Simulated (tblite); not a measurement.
Geometry relaxation of C5H10F2OSi (part 1 of 2)

C5H10F2OSi, SMILES FC(F)[SiH]1CCOCC1, computed with GFN2-xTB geometry optimisation, gas phase (tblite 0.8.0).

It belongs to a series of runs on one base structure; here: H on Si replaced by CHF2.

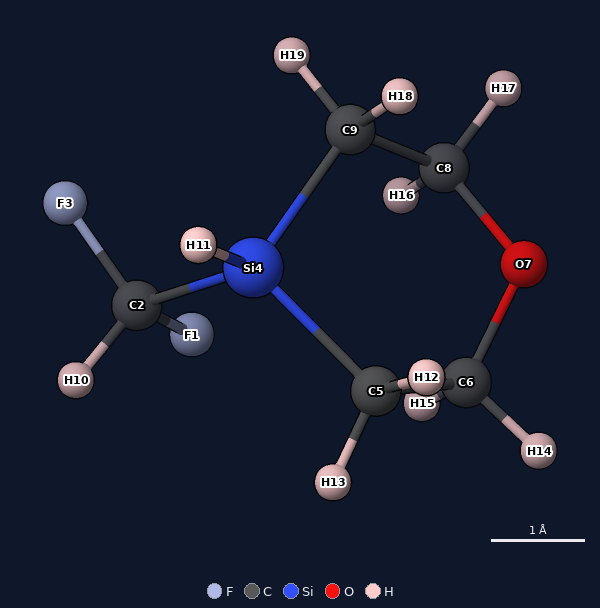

*The input geometry (ball-and-stick view, seen at a tilt; atoms are numbered from 1 in the order of the input).*

Bond lengths as drawn: C–C 1.52 to 1.54 Å, C–F 1.35 to 1.38 Å, C–H 1.09 to 1.10 Å, C–O 1.43 to 1.44 Å, C–Si 1.84 to 1.90 Å and H–Si 1.49 Å.

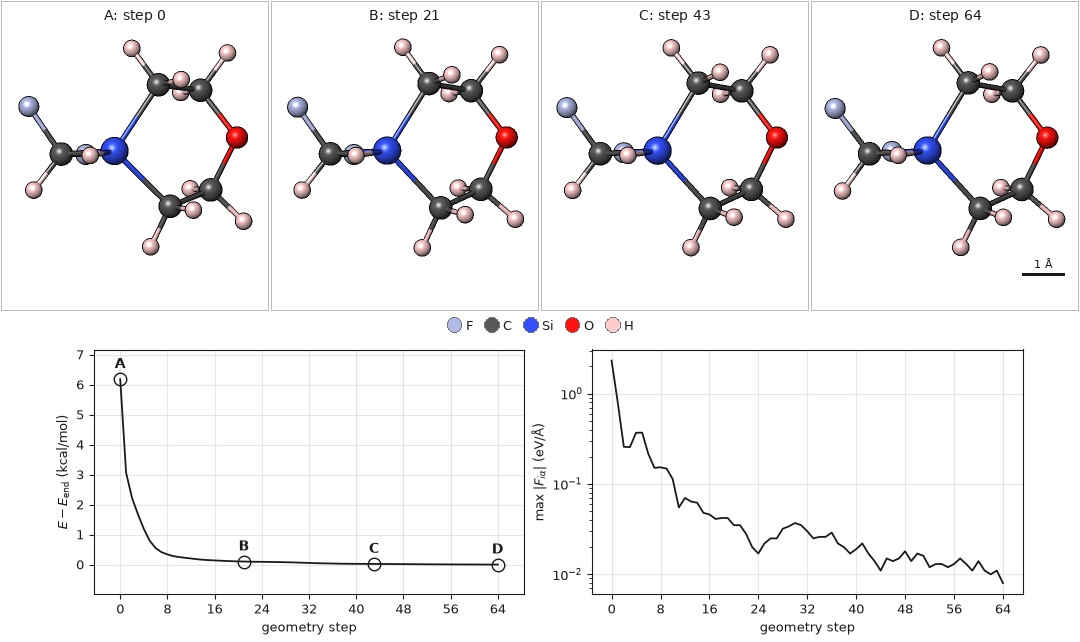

*Frames of the relaxation (ball-and-stick view, seen on its broad side) above the curves, on which the letters mark them (steps are counted from 0).*

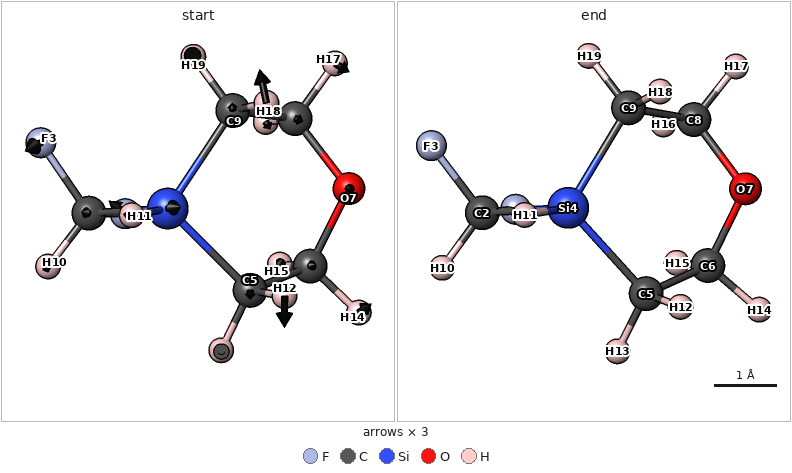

*Before (left) and after (right) the relaxation, at one scale (ball-and-stick view, seen on its broad side). The black arrows give the displacements, magnified 3 times.*

H18 moves most after the best rigid fit: 0.19 Å. By element the largest moves are H 0.19 Å, F 0.14 Å, Si 0.11 Å, C 0.06 Å, O 0.04 Å. Among the contacts that change: C2–Si4 1.835 → 1.949 Å, Si4–H11 1.494 → 1.465 Å, O7–C8 1.437 → 1.409 Å, C6–O7 1.427 → 1.407 Å. Among the angles that change: C2–Si4–H11 112.7° → 105.5°, C5–Si4–H11 110.0° → 114.6°, C5–Si4–C9 100.6° → 104.9°. After 64 geometry steps the energy has fallen by 6.18 kcal/mol. The largest force component goes from 2.3 to 0.008 eV/Å. (Atoms are counted from 1 in the order of the input.)

The input and output of the run follow.

The input
```
{"job": {"kind": "relax", "xc": "GFN2-xTB", "basis": "xTB"}, "charge": 0, "multiplicity": 1}
F      1.657500     0.208900    -1.638600
C      2.136500     0.514600    -0.415300
F      3.089300    -0.438200    -0.130500
Si     0.790800     0.436100     0.830100
C     -0.718700     1.432300     0.283600
C     -1.512900     0.684500    -0.800700
O     -1.937900    -0.595100    -0.334000
C     -0.877600    -1.561900    -0.262000
C      0.040300    -1.310900     0.928800
H      2.630400     1.482600    -0.455200
H      1.233100     0.879700     2.186500
H     -1.357600     1.580500     1.157500
H     -0.408300     2.417400    -0.080300
H     -2.406400     1.257300    -1.038900
H     -0.946700     0.582800    -1.729900
H     -0.340600    -1.590000    -1.205200
H     -1.356000    -2.543400    -0.139300
H     -0.549800    -1.367700     1.853400
H      0.824900    -2.060100     0.982400
```

The first line tells a small driver script what to run in tblite; the rest is the geometry in Å.

Launch command:
```bash
OMP_NUM_THREADS=1 python <driver script> task.json out
```

What the program printed
```
step      E/eV     max force
  0    -844.64078    3.026
  1    -844.77619    0.962
  2    -844.81237    0.343
  3    -844.83593    0.365
  4    -844.85718    0.519
  5    -844.87437    0.495
  6    -844.88504    0.274
  7    -844.89086    0.157
  8    -844.89414    0.159
  9    -844.89654    0.163
 10    -844.89799    0.119
 11    -844.89900    0.069
 12    -844.90002    0.081
 13    -844.90105    0.079
 14    -844.90187    0.065
 15    -844.90241    0.051
 16    -844.90281    0.052
 17    -844.90321    0.055
 18    -844.90362    0.045
 19    -844.90396    0.047
 20    -844.90422    0.036
 21    -844.90445    0.036
 22    -844.90463    0.029
 23    -844.90475    0.024
 24    -844.90484    0.020
 25    -844.90494    0.027
 26    -844.90508    0.030
 27    -844.90525    0.028
 28    -844.90543    0.035
 29    -844.90563    0.038
 30    -844.90586    0.041
 31    -844.90615    0.038
 32    -844.90647    0.037
 33    -844.90674    0.030
 34    -844.90694    0.030
 35    -844.90712    0.029
 36    -844.90731    0.033
 37    -844.90749    0.025
 38    -844.90761    0.022
 39    -844.90768    0.018
 40    -844.90774    0.021
 41    -844.90781    0.023
 42    -844.90786    0.017
 43    -844.90789    0.015
 44    -844.90793    0.012
 45    -844.90797    0.016
 46    -844.90802    0.015
 47    -844.90808    0.017
 48    -844.90815    0.021
 49    -844.90822    0.017
 50    -844.90828    0.020
 51    -844.90833    0.020
 52    -844.90838    0.015
 53    -844.90844    0.016
 54    -844.90849    0.018
 55    -844.90854    0.014
 56    -844.90857    0.015
 57    -844.90860    0.016
 58    -844.90864    0.016
 59    -844.90868    0.014
 60    -844.90871    0.014
 61    -844.90873    0.013
 62    -844.90876    0.010
 63    -844.90878    0.011
 64    -844.90879    0.008
```

Trajectory as extended XYZ (Å, eV, eV/Å), 25 of the 65 frames kept, from step=0 to step=64
```
19
Properties=species:S:1:pos:R:3:forces:R:3 step=0 energy=-844.64078
F     1.6575    0.2089   -1.6386    0.0830   0.0130  -0.5250
C     2.1365    0.5146   -0.4153    1.3920  -0.3370  -0.5800
F     3.0893   -0.4382   -0.1305   -0.0140   0.3060  -0.1840
Si    0.7908    0.4361    0.8301   -1.9230  -0.2800   2.3200
C    -0.7187    1.4323    0.2836    0.2240   0.3980  -0.2090
C    -1.5129    0.6845   -0.8007   -0.0380  -0.3380   0.5610
O    -1.9379   -0.5951   -0.3340    0.5320  -0.0610  -0.3620
C    -0.8776   -1.5619   -0.2620   -0.8110   0.1500   0.2670
C     0.0403   -1.3109    0.9288    0.3020   0.2700   0.2840
H     2.6304    1.4826   -0.4552    0.3840   0.1680  -0.3000
H     1.2331    0.8797    2.1865    0.1200  -0.0790  -0.4760
H    -1.3576    1.5805    1.1575   -0.0150   0.0260  -0.2200
H    -0.4083    2.4174   -0.0803   -0.2990  -0.0540  -0.0470
H    -2.4064    1.2573   -1.0389   -0.3130  -0.1310   0.0670
H    -0.9467    0.5828   -1.7299    0.2380  -0.0720  -0.0110
H    -0.3406   -1.5900   -1.2052    0.2800   0.1420  -0.2410
H    -1.3560   -2.5434   -0.1393   -0.1860   0.2350  -0.0200
H    -0.5498   -1.3677    1.8534    0.1210  -0.1070  -0.2700
H     0.8249   -2.0601    0.9824   -0.0780  -0.2500  -0.0530
19
Properties=species:S:1:pos:R:3:forces:R:3 step=3 energy=-844.83593
F     1.6685    0.2111   -1.6611    0.1980   0.0750   0.1410
C     2.1569    0.5071   -0.4160   -0.1230   0.0870   0.0240
F     3.1027   -0.4320   -0.1413    0.0790   0.0780  -0.0980
Si    0.7373    0.4295    0.9003    0.1800   0.0250  -0.2110
C    -0.7183    1.4457    0.2800   -0.0680   0.0340   0.0050
C    -1.5109    0.6775   -0.7882   -0.0040   0.0470  -0.0520
O    -1.9263   -0.5980   -0.3476   -0.0670   0.0200  -0.0190
C    -0.8923   -1.5539   -0.2590    0.1030  -0.0540  -0.0160
C     0.0444   -1.3132    0.9374   -0.0970  -0.1480  -0.0150
H     2.6540    1.4882   -0.4752    0.0920  -0.1810  -0.1510
H     1.2459    0.8814    2.1791    0.2330   0.1220   0.2530
H    -1.3631    1.5871    1.1444   -0.2140   0.1770  -0.0510
H    -0.4231    2.4232   -0.0882   -0.1210   0.1010  -0.1220
H    -2.4189    1.2422   -1.0311   -0.0620  -0.2120   0.0920
H    -0.9356    0.5800   -1.7217    0.1150   0.0050   0.1170
H    -0.3308   -1.5815   -1.2053    0.0800   0.0770   0.0850
H    -1.3718   -2.5315   -0.1389   -0.1710   0.1430  -0.0170
H    -0.5480   -1.3799    1.8466   -0.1000  -0.2560   0.0950
H     0.8197   -2.0736    0.9783   -0.0520  -0.1380  -0.0600
19
Properties=species:S:1:pos:R:3:forces:R:3 step=5 energy=-844.87437
F     1.6894    0.2177   -1.6645   -0.0120   0.0110   0.1540
C     2.1550    0.5099   -0.4107    0.1430   0.0540  -0.1100
F     3.1182   -0.4239   -0.1546   -0.0840   0.0590   0.0400
Si    0.7259    0.4290    0.9211    0.3700   0.0680  -0.3210
C    -0.7248    1.4556    0.2800   -0.0330   0.0030   0.0610
C    -1.5094    0.6774   -0.7862   -0.0220  -0.0120   0.0030
O    -1.9254   -0.5985   -0.3559    0.0120   0.0140   0.0860
C    -0.8911   -1.5521   -0.2598   -0.0230  -0.0340   0.0290
C     0.0386   -1.3267    0.9420   -0.0260   0.0310   0.0620
H     2.6754    1.4787   -0.4983   -0.0620  -0.0870   0.0520
H     1.2713    0.8916    2.1938    0.0950   0.0310   0.0520
H    -1.3832    1.6056    1.1320   -0.1800   0.1720   0.0080
H    -0.4410    2.4347   -0.1027   -0.0590  -0.0300  -0.0530
H    -2.4311    1.2167   -1.0197   -0.0440  -0.0440  -0.0330
H    -0.9204    0.5791   -1.7074    0.0710   0.0500  -0.0080
H    -0.3193   -1.5708   -1.1976    0.0670   0.0000   0.0260
H    -1.3951   -2.5147   -0.1402   -0.0700   0.0000  -0.0720
H    -0.5549   -1.4079    1.8503   -0.0830  -0.2360   0.0770
H     0.8121   -2.0921    0.9710   -0.0590  -0.0490  -0.0530
19
Properties=species:S:1:pos:R:3:forces:R:3 step=8 energy=-844.89414
F     1.6953    0.2199   -1.6601   -0.0670  -0.0370  -0.0580
C     2.1648    0.5139   -0.4148    0.0410  -0.0110  -0.0130
F     3.1224   -0.4189   -0.1557    0.0370  -0.0560   0.0610
Si    0.7433    0.4339    0.9125   -0.1040  -0.0040   0.0690
C    -0.7305    1.4604    0.2858   -0.0110  -0.0050   0.0250
C    -1.5095    0.6765   -0.7837    0.0060   0.0020   0.0340
O    -1.9235   -0.5979   -0.3527    0.0100   0.0070   0.0340
C    -0.8919   -1.5523   -0.2571   -0.0020   0.0160   0.0370
C     0.0348   -1.3296    0.9500    0.0070   0.0260   0.0220
H     2.6840    1.4747   -0.5045    0.0360   0.1220   0.0440
H     1.2905    0.8971    2.1985    0.0230  -0.0370  -0.1530
H    -1.4054    1.6287    1.1256    0.0010   0.0640  -0.0120
H    -0.4548    2.4364   -0.1140   -0.0110  -0.0490  -0.0140
H    -2.4398    1.2016   -1.0184    0.0250   0.0160  -0.0580
H    -0.9085    0.5834   -1.7004   -0.0160   0.0340   0.0230
H    -0.3091   -1.5662   -1.1904   -0.0020  -0.0170   0.0480
H    -1.4113   -2.5081   -0.1476    0.0260  -0.0310  -0.0500
H    -0.5629   -1.4405    1.8566    0.0340  -0.0610  -0.0110
H     0.8024   -2.1039    0.9628   -0.0340   0.0200  -0.0270
19
Properties=species:S:1:pos:R:3:forces:R:3 step=11 energy=-844.89900
F     1.6919    0.2173   -1.6614    0.0530   0.0060   0.0410
C     2.1705    0.5150   -0.4169   -0.0550   0.0120   0.0400
F     3.1255   -0.4215   -0.1501   -0.0270   0.0390  -0.0070
Si    0.7397    0.4344    0.9122   -0.0500  -0.0310  -0.0340
C    -0.7342    1.4615    0.2896   -0.0290   0.0180  -0.0150
C    -1.5097    0.6767   -0.7801   -0.0190   0.0020  -0.0010
O    -1.9229   -0.5969   -0.3480   -0.0260  -0.0020  -0.0020
C    -0.8925   -1.5515   -0.2528   -0.0120  -0.0070  -0.0070
C     0.0334   -1.3292    0.9538   -0.0250  -0.0490  -0.0140
H     2.6883    1.4826   -0.5014   -0.0180  -0.0550   0.0020
H     1.2996    0.8954    2.1853    0.0520   0.0030  -0.0290
H    -1.4120    1.6426    1.1236    0.0090   0.0270   0.0190
H    -0.4588    2.4322   -0.1190    0.0320   0.0100  -0.0200
H    -2.4390    1.1996   -1.0243    0.0170   0.0200  -0.0200
H    -0.9068    0.5881   -1.6958    0.0010  -0.0040   0.0250
H    -0.3063   -1.5665   -1.1832    0.0020   0.0130   0.0140
H    -1.4121   -2.5093   -0.1548    0.0340  -0.0080  -0.0010
H    -0.5618   -1.4562    1.8586    0.0200  -0.0020   0.0290
H     0.7974   -2.1049    0.9573    0.0420   0.0070  -0.0170
19
Properties=species:S:1:pos:R:3:forces:R:3 step=13 energy=-844.90105
F     1.6949    0.2164   -1.6597    0.0320   0.0120   0.0190
C     2.1684    0.5162   -0.4141   -0.0350  -0.0080   0.0240
F     3.1253   -0.4195   -0.1478   -0.0480   0.0400   0.0170
Si    0.7308    0.4315    0.9117    0.0640   0.0030  -0.0470
C    -0.7386    1.4640    0.2900    0.0000   0.0170   0.0000
C    -1.5114    0.6769   -0.7779   -0.0230  -0.0030  -0.0110
O    -1.9248   -0.5967   -0.3461   -0.0210  -0.0090  -0.0050
C    -0.8941   -1.5515   -0.2512   -0.0220  -0.0120  -0.0180
C     0.0307   -1.3335    0.9546    0.0060  -0.0120   0.0100
H     2.6896    1.4826   -0.4999   -0.0510  -0.0560   0.0180
H     1.3092    0.8947    2.1747    0.0320   0.0060   0.0050
H    -1.4141    1.6522    1.1239   -0.0060   0.0230   0.0180
H    -0.4581    2.4309   -0.1236    0.0330   0.0160  -0.0150
H    -2.4372    1.2002   -1.0292   -0.0310   0.0240  -0.0090
H    -0.9058    0.5900   -1.6908    0.0240  -0.0270  -0.0040
H    -0.3047   -1.5652   -1.1781    0.0100   0.0290  -0.0300
H    -1.4096   -2.5107   -0.1586   -0.0090  -0.0310   0.0090
H    -0.5589   -1.4643    1.8619    0.0010  -0.0090   0.0340
H     0.7986   -2.1049    0.9528    0.0440  -0.0020  -0.0160
19
Properties=species:S:1:pos:R:3:forces:R:3 step=16 energy=-844.90281
F     1.6988    0.2162   -1.6579   -0.0080  -0.0040  -0.0430
C     2.1632    0.5160   -0.4106   -0.0010  -0.0160  -0.0240
F     3.1207   -0.4160   -0.1420    0.0000  -0.0250   0.0460
Si    0.7281    0.4296    0.9079   -0.0110   0.0110   0.0420
C    -0.7416    1.4669    0.2904    0.0150  -0.0040  -0.0030
C    -1.5149    0.6773   -0.7773    0.0030   0.0030  -0.0010
O    -1.9284   -0.5974   -0.3448    0.0060  -0.0020  -0.0090
C    -0.8968   -1.5528   -0.2512    0.0080   0.0000   0.0020
C     0.0296   -1.3372    0.9559    0.0150   0.0140  -0.0030
H     2.6846    1.4796   -0.4952   -0.0290   0.0300   0.0220
H     1.3194    0.8939    2.1649    0.0140   0.0030   0.0130
H    -1.4148    1.6619    1.1257    0.0130   0.0120  -0.0200
H    -0.4534    2.4305   -0.1282    0.0080  -0.0050   0.0000
H    -2.4382    1.2039   -1.0347   -0.0160  -0.0130   0.0090
H    -0.9037    0.5886   -1.6872    0.0020  -0.0270   0.0040
H    -0.3037   -1.5614   -1.1769   -0.0180   0.0220  -0.0130
H    -1.4074   -2.5156   -0.1612   -0.0210   0.0050  -0.0010
H    -0.5552   -1.4710    1.8672    0.0200  -0.0110  -0.0120
H     0.8039   -2.1038    0.9477    0.0010   0.0080  -0.0090
19
Properties=species:S:1:pos:R:3:forces:R:3 step=19 energy=-844.90396
F     1.7016    0.2155   -1.6623    0.0210  -0.0150   0.0100
C     2.1589    0.5136   -0.4112   -0.0110   0.0090   0.0050
F     3.1164   -0.4163   -0.1317   -0.0160  -0.0020  -0.0040
Si    0.7263    0.4301    0.9106   -0.0190  -0.0040   0.0000
C    -0.7414    1.4684    0.2898   -0.0040  -0.0070  -0.0120
C    -1.5168    0.6774   -0.7772    0.0150  -0.0140   0.0100
O    -1.9301   -0.5981   -0.3450    0.0050   0.0100   0.0270
C    -0.8977   -1.5535   -0.2513    0.0020   0.0210   0.0030
C     0.0310   -1.3380    0.9560   -0.0080  -0.0040  -0.0230
H     2.6758    1.4806   -0.4890   -0.0110   0.0040   0.0010
H     1.3289    0.8945    2.1620    0.0020   0.0040   0.0180
H    -1.4138    1.6705    1.1239    0.0040   0.0050  -0.0170
H    -0.4488    2.4297   -0.1316    0.0030  -0.0130  -0.0050
H    -2.4414    1.2037   -1.0362    0.0330  -0.0310   0.0140
H    -0.9018    0.5830   -1.6843   -0.0210   0.0030  -0.0010
H    -0.3058   -1.5551   -1.1786   -0.0190  -0.0100   0.0110
H    -1.4095   -2.5172   -0.1629    0.0140   0.0420  -0.0080
H    -0.5498   -1.4776    1.8691    0.0140  -0.0100  -0.0200
H     0.8082   -2.1020    0.9426   -0.0050   0.0120  -0.0090
19
Properties=species:S:1:pos:R:3:forces:R:3 step=21 energy=-844.90445
F     1.7045    0.2141   -1.6640    0.0180  -0.0120   0.0260
C     2.1564    0.5130   -0.4111   -0.0120   0.0080   0.0230
F     3.1136   -0.4166   -0.1270   -0.0200   0.0160  -0.0130
Si    0.7238    0.4301    0.9127    0.0220   0.0030  -0.0130
C    -0.7416    1.4689    0.2889    0.0070   0.0020   0.0030
C    -1.5166    0.6764   -0.7763    0.0060  -0.0090   0.0050
O    -1.9305   -0.5977   -0.3432   -0.0040   0.0090   0.0350
C    -0.8981   -1.5522   -0.2510   -0.0070   0.0120  -0.0030
C     0.0312   -1.3386    0.9547    0.0060   0.0040  -0.0020
H     2.6713    1.4816   -0.4861   -0.0050  -0.0130  -0.0050
H     1.3338    0.8949    2.1616   -0.0160  -0.0040   0.0030
H    -1.4134    1.6755    1.1215   -0.0120   0.0020  -0.0030
H    -0.4467    2.4285   -0.1339    0.0080  -0.0040  -0.0150
H    -2.4408    1.2010   -1.0360    0.0100  -0.0060   0.0060
H    -0.9022    0.5807   -1.6829   -0.0080   0.0030  -0.0170
H    -0.3080   -1.5527   -1.1786   -0.0010  -0.0090  -0.0090
H    -1.4099   -2.5150   -0.1644    0.0040   0.0080   0.0010
H    -0.5462   -1.4822    1.8685   -0.0060  -0.0100  -0.0050
H     0.8096   -2.1005    0.9392    0.0090   0.0010  -0.0170
19
Properties=species:S:1:pos:R:3:forces:R:3 step=24 energy=-844.90484
F     1.7075    0.2116   -1.6629   -0.0140  -0.0050   0.0030
C     2.1534    0.5132   -0.4093    0.0090   0.0000   0.0000
F     3.1097   -0.4159   -0.1240    0.0150   0.0010   0.0100
Si    0.7238    0.4304    0.9132   -0.0090   0.0000   0.0110
C    -0.7406    1.4692    0.2884    0.0040   0.0090  -0.0010
C    -1.5158    0.6752   -0.7753   -0.0040   0.0110  -0.0010
O    -1.9310   -0.5964   -0.3381    0.0080   0.0040   0.0080
C    -0.8986   -1.5504   -0.2510    0.0040  -0.0110   0.0020
C     0.0324   -1.3384    0.9533    0.0090  -0.0060   0.0030
H     2.6671    1.4818   -0.4841    0.0110   0.0060  -0.0060
H     1.3349    0.8947    2.1618   -0.0170  -0.0040   0.0030
H    -1.4137    1.6788    1.1194   -0.0030   0.0020  -0.0050
H    -0.4438    2.4269   -0.1371    0.0060   0.0030  -0.0130
H    -2.4395    1.1992   -1.0352   -0.0120   0.0150   0.0020
H    -0.9037    0.5788   -1.6838   -0.0040  -0.0080   0.0000
H    -0.3103   -1.5518   -1.1798   -0.0050   0.0050  -0.0070
H    -1.4097   -2.5130   -0.1651   -0.0060  -0.0150   0.0090
H    -0.5440   -1.4858    1.8671   -0.0020  -0.0050  -0.0020
H     0.8120   -2.0989    0.9348    0.0110  -0.0040  -0.0160
```

The GFN2-xTB geometry optimisation behind this (19 atoms in its input) took 0.86 s (wall time) on one thread of Arm Neoverse N1, with a peak memory of 0.18 GiB. The host was shared, so the time is rough.
